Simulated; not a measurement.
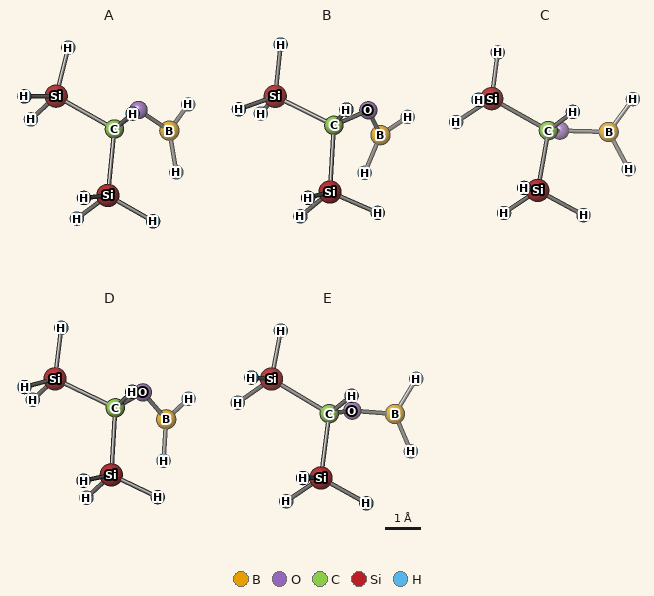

5 geometries from one relaxation of CH9BOSi2, in shuffled order. The picture is a ball-and-stick view, seen at a tilt.

The run was meant to prepare an end point of a later path (torsion) calculation, from a guessed geometry; whether the relaxed structure still is that end point isn't judged here.

Method: RKS BLYP-D4/6-31G. (no spin polarisation; force threshold 0.015 eV/Å; at most 40 steps)

Question: Order the frames from highest to lowest energy.

Answer: C, E, A, D, B. They are steps 0, 5, 10, 13, 29, at +36.4 kcal/mol, +14.7 kcal/mol, +4.24 kcal/mol, +0.72 kcal/mol relative to the last. An H atom moves most after the best rigid fit: 1.38 Å. Largest moves by element: H 1.38 Å, O 1.26 Å, C 0.54 Å, B 0.36 Å, Si 0.31 Å. Among the contacts that change: C–O 1.386 → 1.506 Å, H–Si 1.401 → 1.512 Å, H–Si 1.433 → 1.508 Å, C–Si 1.895 → 1.952 Å. Bond angles that change, for instance: B–O–C 109.2° → 125.4°, O–C–H 117.5° → 104.2°, O–B–H 125.1° → 115.7°. Among other motions, groups turn about C–O by about 120°, B–O by about 90°. The energy falls by 36.4 kcal/mol in 24 accepted moves (29 points after the start). The largest force component goes from 4.1 to 0.0039 eV/Å. The line search rejected the trial steps at points 4, 14, 19, 27, 28 of the run, counted from 0. Cost: 120 s on 1 thread of Arm Neoverse V2, on a shared host, peak memory 0.17 GiB.
